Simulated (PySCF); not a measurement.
NMR shielding calculation, with input and output: C₅H₇FO₂

C₅H₇FO₂, computed with GIAO PBE0/pcseg-1 NMR shielding, non-relativistic, gas phase (PySCF 2.14.0).

The geometry comes from this level: GFN2-xTB. Figures and captions count atoms from 1; the log counts them from 0 in places.

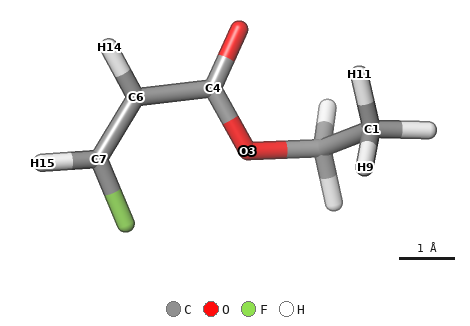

**Figure 1.** The structure (stick view, seen on its broad side; atoms are numbered from 1 in the order of the input).

## Input
```
{"job": {"kind": "nmr", "xc": "PBE0", "basis": "pcseg-1", "pop": false}, "charge": 0, "multiplicity": 1}
C     -2.306759     0.303241    -0.031484
C     -1.291349    -0.657677    -0.633701
O      0.041979    -0.168356    -0.495113
C      0.630203    -0.340346     0.686728
O      0.115041    -0.878392     1.636001
C      2.012610     0.195085     0.726221
C      2.738429     0.592441    -0.310054
F      2.315657     0.580313    -1.569024
H     -2.208310     1.287801    -0.482711
H     -3.310771    -0.071697    -0.208546
H     -2.146969     0.387292     1.040683
H     -1.362776    -1.635867    -0.146202
H     -1.438341    -0.764338    -1.710069
H      2.451761     0.220630     1.710537
H      3.755180     0.957857    -0.235177
```

The first line tells a small driver script what to run in PySCF; the rest is the geometry in Å.

Hardware: 1 CPU thread, shared host.

Command:
```bash
OMP_NUM_THREADS=1 python <driver script> task.json out
```

## Output
```
coarse grid: 13032 points
cycle   1  E = -444.2084157766  dE =  1.273e+00  |g| = 8.901e-01  |ddm| = 3.854e+00
cycle   2  E = -443.8497017819  dE =  3.587e-01  |g| = 1.618e+00  |ddm| = 2.192e+00
cycle   3  E = -444.3497927985  dE = -5.001e-01  |g| = 2.920e-01  |ddm| = 1.657e+00
cycle   4  E = -444.3655550149  dE = -1.576e-02  |g| = 8.615e-02  |ddm| = 2.927e-01
cycle   5  E = -444.3667859450  dE = -1.231e-03  |g| = 2.304e-02  |ddm| = 6.551e-02
cycle   6  E = -444.3669022386  dE = -1.163e-04  |g| = 5.419e-03  |ddm| = 2.255e-02
cycle   7  E = -444.3669083435  dE = -6.105e-06  |g| = 1.914e-03  |ddm| = 6.069e-03
final grid: 127664 points
cycle   8  E = -444.4414850421  dE = -1.848e-05  |g| = 1.306e-02  |ddm| = 3.092e-02
cycle   9  E = -444.4414346647  dE =  5.038e-05  |g| = 2.092e-02  |ddm| = 2.610e-02
cycle  10  E = -444.4415186449  dE = -8.398e-05  |g| = 2.404e-03  |ddm| = 1.671e-02
cycle  11  E = -444.4415197501  dE = -1.105e-06  |g| = 4.582e-04  |ddm| = 1.976e-03
cycle  12  E = -444.4415197873  dE = -3.719e-08  |g| = 1.556e-04  |ddm| = 4.908e-04
cycle  13  E = -444.4415197919  dE = -4.649e-09  |g| = 4.894e-05  |ddm| = 1.717e-04
cycle  14  E = -444.4415197925  dE = -5.522e-10  |g| = 1.483e-05  |ddm| = 6.202e-05
```

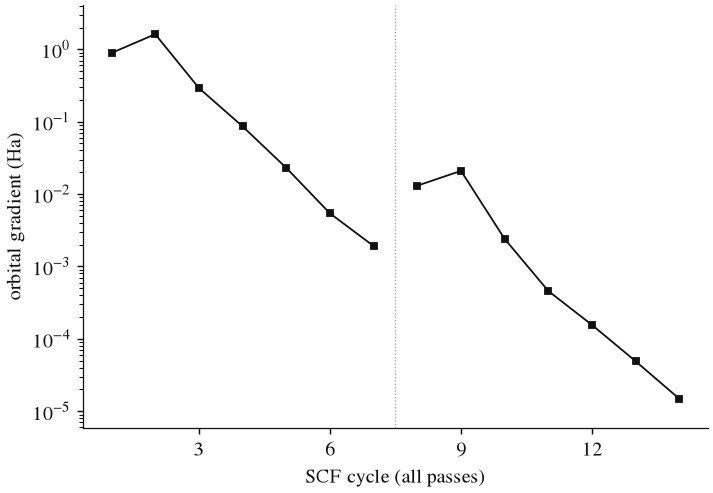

**Figure 2.** Convergence of the self-consistent field: orbital gradient against the SCF cycle. The dotted line marks the change from a coarse to the final integration grid. The first 7 cycles use a coarse grid, the final grid takes over at cycle 8, and the field converges after 14 cycles in all.

```
converged SCF energy = -444.4415197925

GIAO shielding tensors (ppm)
atom      isotropic    diamagn.    paramagn.     s11        s22        s33       span
  0 C      179.426     249.253     -69.826    159.324    182.554    196.401     37.077
  1 C      132.804     244.452    -111.649     92.651    130.728    175.031     82.380
  2 O      131.586     405.473    -273.888    -31.892    190.072    236.577    268.469
  3 C       28.992     251.083    -222.091    -61.914     64.002     84.888    146.802
  4 O      -75.479     403.238    -478.717   -337.132   -194.589    305.285    642.418
  5 C       83.741     258.475    -174.734     -4.948    113.838    142.333    147.281
  6 C       30.432     241.731    -211.299    -63.624     57.594     97.327    160.951
  7 F      270.924     477.949    -207.025    148.435    218.681    445.657    297.222
  8 H       30.578      30.502       0.076     26.713     28.893     36.128      9.415
  9 H       30.942      28.260       2.682     27.038     27.737     38.052     11.014
 10 H       29.888      30.965      -1.077     25.107     30.219     34.337      9.230
 11 H       26.936      30.848      -3.912     23.174     26.756     30.879      7.705
 12 H       27.808      30.320      -2.512     22.490     28.099     32.834     10.344
 13 H       26.562      29.903      -3.341     24.629     26.132     28.923      4.294
 14 H       24.731      25.747      -1.016     21.855     25.418     26.920      5.065
```

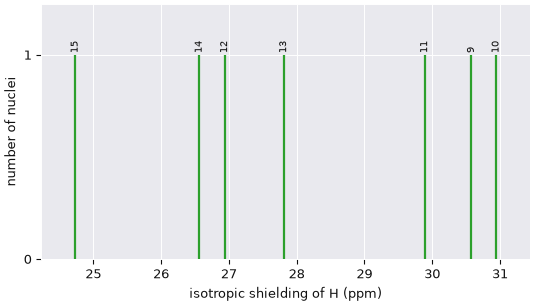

**Figure 3.** Isotropic shieldings of the hydrogen nuclei in this fixed geometry, labelled by atom number; shielding grows to the right, so chemical shift grows to the left. The least shielded is H15 (24.7 ppm), the most shielded H10 (30.9 ppm).

## Summary

- outcome: converged
- total energy: −444.441520 hartree
- HOMO: −8.09 eV
- LUMO: −1.22 eV
- dipole moment: 1.49 D
- isotropic shielding, C: 29.0 to 179.4 ppm
- isotropic shielding, O: −75.5 to 131.6 ppm
- isotropic shielding, F: 270.9 ppm
- isotropic shielding, H: 24.7 to 30.9 ppm
- wall time: 14 s
- peak memory: 0.7 GiB

## Notes

Settings chosen away from the usual ones: PBE0/pcseg-1.

Hardware used: one thread of Arm Neoverse V2. The machine was shared with other jobs.
